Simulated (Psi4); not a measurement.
## Run report: GeO, energy and gradient calculation

System: GeO.
Method: HSE06/cc-pVTZ, RKS (Psi4 1.11).

The run did not end well. The geometry comes from this level: PBE0-D4/def2-TZVP.

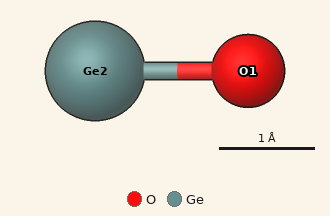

The structure as given in the input (ball-and-stick view, seen on its broad side; atoms are numbered from 1 in the order of the input). Sticks mark near contacts. Bond lengths as drawn: Ge–O 1.62 Å.

### The input (geo.dat)
```
memory 2200 mb

molecule {
  0 1
  O
  Ge 1 1.62257
  symmetry c1
  no_reorient
  no_com
}

set puream true
set e_convergence 1e-09
set d_convergence 1e-08
set scf_type pk
set dft_radial_points 99
set dft_spherical_points 590

e_tot, wfn = gradient('hse06/cc-pVTZ', return_wfn=True)
oeprop(wfn, 'WIBERG_LOWDIN_INDICES', 'LOWDIN_CHARGES', 'QUADRUPOLE', title='HSE06')
```

Machine: 1 thread of Intel Xeon @ 2.50GHz (Skylake/Cascade Lake), 189 GiB of memory available, shared host.

Launched with:
```bash
psi4 -n 1 geo.dat geo.out
```

### The program's output
```
Psi4 1.11 release

gradient() will perform analytic gradient computation.

   => Loading Basis Set <=

    Name: CC-PVTZ
    Role: ORBITAL
    Keyword: BASIS

         ---------------------------------------------------------
                                   SCF
                              RKS Reference
                        1 Threads,   2098 MiB Core
         ---------------------------------------------------------

  ==> Geometry <==

    Molecular point group: c1
    Full point group: C_inf_v

    Geometry (in Angstrom), charge = 0, multiplicity = 1:

       Center              X                  Y                   Z               Mass
    ------------   -----------------  -----------------  -----------------  -----------------
         O            0.000000000000     0.000000000000    -1.333935697428    15.994914619570
         GE           0.000000000000     0.000000000000     0.288634302572    73.921177761000

  Running in c1 symmetry.

  Rotational constants: A = ************  B =      0.48694  C =      0.48694 [cm^-1]
  Rotational constants: A = ************  B =  14598.12024  C =  14598.12024 [MHz]
  Nuclear repulsion =   83.490614230215030

  Charge       = 0
  Multiplicity = 1
  Electrons    = 40
  Nalpha       = 20
  Nbeta        = 20

  ==> Algorithm <==

  SCF Algorithm Type is PK.
  DIIS enabled.
  MOM disabled.
  Fractional occupation disabled.
  Guess Type is SAD.
  Energy threshold   = 1.00e-09
  Density threshold  = 1.00e-08
  Integral threshold = 1.00e-12

  ==> Primary Basis <==

  Basis Set: CC-PVTZ
    Blend: CC-PVTZ
    Number of shells: 25
    Number of basis functions: 73
    Number of Cartesian functions: 84
    Spherical Harmonics?: true
    Max angular momentum: 3

  ==> DFT Potential <==

   => LibXC <=

    Version 7.1.2

   => Composite Functional: HSE06 <=

    HSE06 Hyb-GGA Exchange-Correlation Functional

    Deriv               =              1
    GGA                 =           TRUE
    Meta                =          FALSE

    Exchange Hybrid     =           TRUE
    MP2 Hybrid          =          FALSE

   => Exchange Functionals <=

    1.0000   short-range part of the PBE (default w=0 gives PBEh) [omega = 0.1100]
    -0.2500   short-range part of the PBE (default w=0 gives PBEh) [omega = 0.1100]

   => Exact (HF) Exchange <=

    -0.2500            HF,LR [omega = 0.1100]
    0.2500               HF

   => Correlation Functionals <=

    1.0000   Perdew, Burke & Ernzerhof

   => LibXC Density Thresholds  <==

    XC_HYB_GGA_XC_HSE06:  1.00E-15

   => Molecular Quadrature <=

    Radial Scheme          =       TREUTLER
    Pruning Scheme         =           NONE
    Nuclear Scheme         =       TREUTLER

    Blocking Scheme        =         OCTREE
    BS radius alpha        =              1
    Pruning alpha          =              1
    Radial Points          =             99
    Spherical Points       =            590
    Total Points           =         110504
    Total Blocks           =            922
    Max Points             =            256
    Max Functions          =             73
    Weights Tolerance      =       1.00E-15

  ==> Integral Setup <==

  Using in-core PK algorithm.
   Calculation information:
      Number of atoms:                   2
      Number of AO shells:              25
      Number of primitives:            145
      Number of atomic orbitals:        84
      Number of basis functions:        73

      Integral cutoff                 1.00e-12
      Number of threads:                 1

  Performing in-core PK
  Using 10947153 doubles for integral storage.
  We computed 52975 shell quartets total.
  Whereas there are 52975 unique shell quartets.

  Computing range-separated integrals for PK
  We computed 52975 wK shell quartets total.
  Whereas there are 52975 wK unique shell quartets.

  ==> DiskJK: Disk-Based J/K Matrices <==

    J tasked:                  Yes
    K tasked:                  Yes
    wK tasked:                 Yes
    Omega:               1.100E-01
    Memory [MiB]:             1354
    Schwarz Cutoff:          1E-12

  Cached 100.0% of DFT collocation blocks in 0.213 [GiB].

  Minimum eigenvalue in the overlap matrix is 3.2552069189E-03.
  Reciprocal condition number of the overlap matrix is 8.7024025807E-04.
    Using symmetric orthogonalization.

  ==> Pre-Iterations <==

  SCF Guess: Superposition of Atomic Densities via on-the-fly atomic UHF (no occupation information).

   -------------------------
    Irrep   Nso     Nmo
   -------------------------
     A         73      73
   -------------------------
    Total      73      73
   -------------------------

  ==> Iterations <==

                        Total Energy        Delta E     RMS |[F,P]|

   @RKS iter SAD: -2148.27819224598034   -2.14828e+03   0.00000e+00
   @RKS iter   1: -2151.02466713507602   -2.74647e+00   2.63071e-02 DIIS/ADIIS
   @RKS iter   2: -2150.23460896302322    7.90058e-01   4.09290e-02 DIIS/ADIIS
   @RKS iter   3: -2151.83756483120533   -1.60296e+00   7.28061e-03 DIIS/ADIIS
   @RKS iter   4: -2151.76357054728078    7.39943e-02   9.25910e-03 DIIS/ADIIS
   @RKS iter   5: -2151.95362128200259   -1.90051e-01   3.18075e-04 DIIS/ADIIS
   @RKS iter   6: -2151.95364292657587   -2.16446e-05   2.23377e-04 DIIS/ADIIS
   @RKS iter   7: -2151.95377098022391   -1.28054e-04   1.20776e-05 DIIS
   @RKS iter   8: -2151.95377126629819   -2.86074e-07   9.52353e-07 DIIS
   @RKS iter   9: -2151.95377126820949   -1.91130e-09   3.43251e-07 DIIS
   @RKS iter  10: -2151.95377126842277   -2.13277e-10   1.27232e-07 DIIS
   @RKS iter  11: -2151.95377126846688   -4.41105e-11   1.09168e-08 DIIS
   @RKS iter  12: -2151.95377126846597    9.09495e-13   4.87453e-10 DIIS
  Energy and wave function converged.

  ==> Post-Iterations <==

   Electrons on quadrature grid:
      Ntotal   =   40.0000002330 ; deviation = 2.330e-07

    Orbital Energies [Eh]
    ---------------------

    Doubly Occupied:

       1A   -399.121932     2A    -49.932414     3A    -44.406269
       4A    -44.406269     5A    -44.402261     6A    -19.180230
       7A     -6.298312     8A     -4.452205     9A     -4.452205
      10A     -4.441392    11A     -1.250116    12A     -1.248575
      13A     -1.248575    14A     -1.240325    15A     -1.240325
      16A     -0.921060    17A     -0.456318    18A     -0.311381
      19A     -0.311381    20A     -0.297135

    Virtual:

      21A     -0.088543    22A     -0.088543    23A      0.028261
      24A      0.124651    25A      0.180780    26A      0.180780
      27A      0.218541    28A      0.218541    29A      0.252692
      30A      0.295909    31A      0.295909    32A      0.418311
      33A      0.637593    34A      0.718218    35A      0.718218
      36A      0.936339    37A      0.936339    38A      0.968636
      39A      0.968636    40A      1.046068    41A      1.046068
      42A      1.105974    43A      1.105974    44A      1.142566
      45A      1.152681    46A      1.152681    47A      1.174604
      48A      1.371373    49A      1.410918    50A      1.410918
      51A      1.529285    52A      1.632007    53A      1.632007
      54A      2.099379    55A      2.099379    56A      2.189022
      57A      2.475420    58A      3.765704    59A      3.765704
      60A      4.484620    61A      5.159103    62A      5.159103
      63A      5.187756    64A      5.187757    65A      5.255011
      66A      5.255011    67A      5.322857    68A      6.287969
      69A      6.287971    70A      6.598544    71A      6.598544
      72A      6.780542    73A      8.692205

    Final Occupation by Irrep:
              A
    DOCC [    20 ]
    NA   [    20 ]
    NB   [    20 ]

  @RKS Final Energy: -2151.95377126846597

   => Energetics <=

    Nuclear Repulsion Energy =             83.4906142302150300
    One-Electron Energy =               -3164.7608792696300952
    Two-Electron Energy =                 995.7921840699730183
    DFT Exchange-Correlation Energy =     -66.4756902990242082
    Empirical Dispersion Energy =           0.0000000000000000
    VV10 Nonlocal Energy =                  0.0000000000000000
    Total Energy =                      -2151.9537712684664257

Computation Completed

Properties will be evaluated at   0.000000,   0.000000,   0.000000 [a0]

Properties computed using the SCF density matrix

 Multipole Moments:

 ------------------------------------------------------------------------------------
     Multipole            Electronic (a.u.)      Nuclear  (a.u.)        Total (a.u.)
 ------------------------------------------------------------------------------------

 L = 1.  Multiply by 2.5417464519 to convert [e a0] to [Debye]
 Dipole X            :         -0.0000000            0.0000000           -0.0000000
 Dipole Y            :          0.0000000            0.0000000            0.0000000
 Dipole Z            :          3.9792961           -2.7121121            1.2671841
 Magnitude           :                                                    1.2671841

 ------------------------------------------------------------------------------------

	total time  =        100 seconds =       1.67 minutes

         ------------------------------------------------------------
                                   SCF GRAD
         ------------------------------------------------------------

  ==> Geometry <==

    Molecular point group: c1
    Full point group: C_inf_v

    Geometry (in Angstrom), charge = 0, multiplicity = 1:

       Center              X                  Y                   Z               Mass
    ------------   -----------------  -----------------  -----------------  -----------------
         O            0.000000000000     0.000000000000    -1.333935697428    15.994914619570
         GE           0.000000000000     0.000000000000     0.288634302572    73.921177761000

  Nuclear repulsion =   83.490614230215030

  ==> Basis Set <==

  Basis Set: CC-PVTZ
    Blend: CC-PVTZ
    Number of shells: 25
    Number of basis functions: 73
    Number of Cartesian functions: 84
    Spherical Harmonics?: true
    Max angular momentum: 3

  ==> DirectJKGrad: Integral-Direct SCF Gradients <==

    Gradient:                    1
    J tasked:                  Yes
    K tasked:                  Yes
    wK tasked:                 Yes
    Omega:               1.100E-01
    Integrals threads:           1
    Schwarz Cutoff:          1E-12
```

### What the run reported

- outcome: stopped at the time limit
- wall time: 3.6 min
- peak memory: 1.3 GiB

The run was cut off by its time limit, so the output is incomplete.
